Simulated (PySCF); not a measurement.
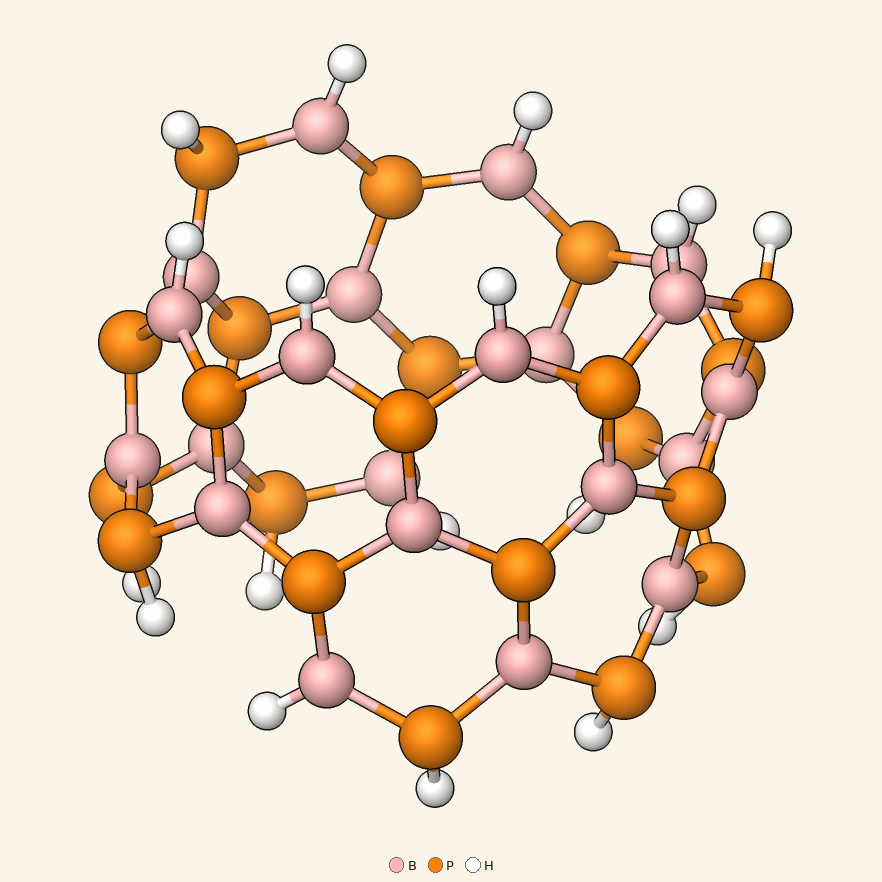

Computed geometry: GFN2-xTB optimisation. No frequency run is at hand to confirm it as a minimum. Method: PBE0/def2-SVP, gas phase (PySCF 2.14.0). Excitations: vertical, Tamm–Dancoff approximation.

Predict the main results.

The species is B21H18P21.
- dipole moment: 2.19 D
- HOMO energy (Kohn–Sham orbital): −6.31 eV
- LUMO energy (Kohn–Sham orbital): −2.82 eV
- HOMO–LUMO gap: 3.49 eV
- mean static polarisability: 814.5 bohr³
- lowest vertical singlet excitation: 2.79 eV
- its oscillator strength: 0.005

The geometry is semi-empirical. Around B, P such bond lengths and angles can be off by a tenth of an ångström or more and by several degrees, and values that hang on the shape move with them.

Timing: the PySCF run behind this (60 atoms in its input) took 2.8 min of wall time on 8 threads of Arm Neoverse V2, with a peak memory of 7.3 GiB. The host was shared, so the time is rough.
